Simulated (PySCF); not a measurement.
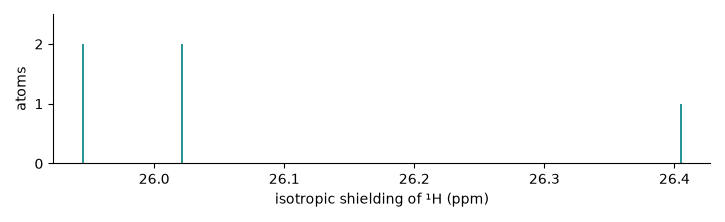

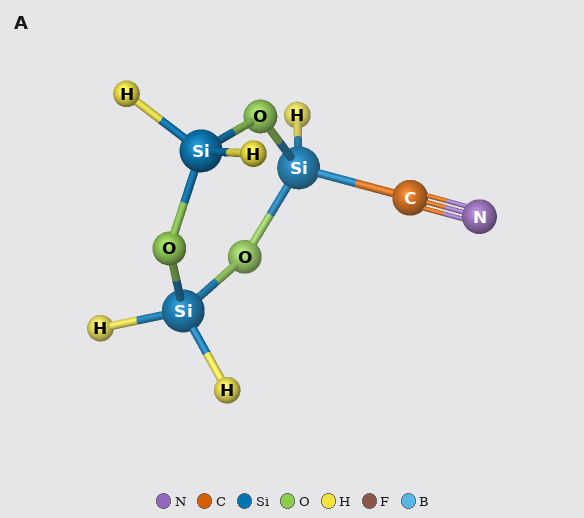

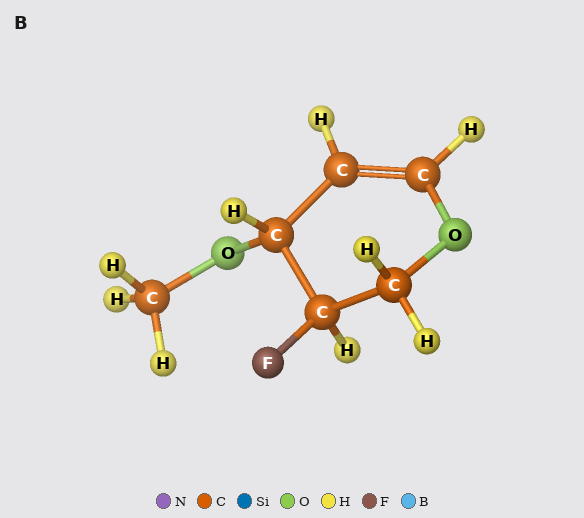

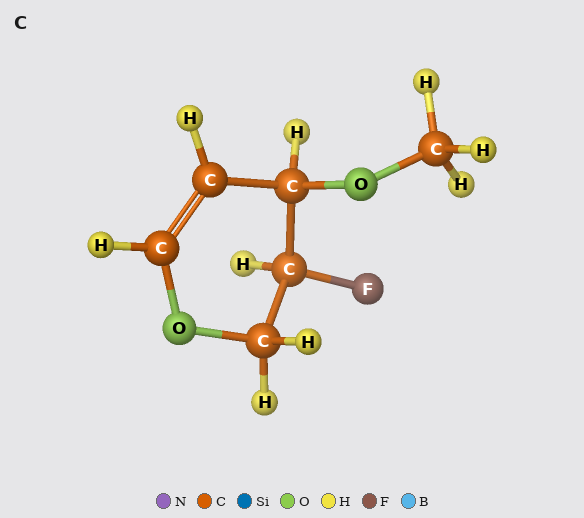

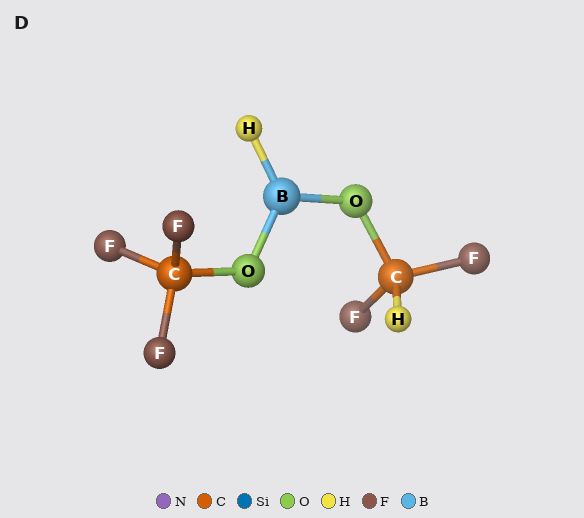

The sticks are computed shieldings of one of the molecules, for one fixed geometry (PBE0-D3(BJ)/def2-SVP) with near-equal lines merged to their mean. Low shielding means a high chemical shift. Method: GIAO PBE0/pcSseg-1 NMR shielding, non-relativistic, IEF-PCM chloroform (PySCF 2.14.0).

### Match the spectrum to a structure.

A, `N#C[SiH]1O[SiH2]O[SiH2]O1`. Its 5 H atoms give lines at 25.95 (2 atoms), 26.02 (2 atoms), 26.40 ppm.

Run times: 4 timed runs behind this (PBE0/pcSseg-1 NMR shielding; inputs of 12 to 18 atoms) took 60 to 84 s of wall time each, on one thread of Intel Xeon at 2.5 GHz. The hosts were shared with other jobs.
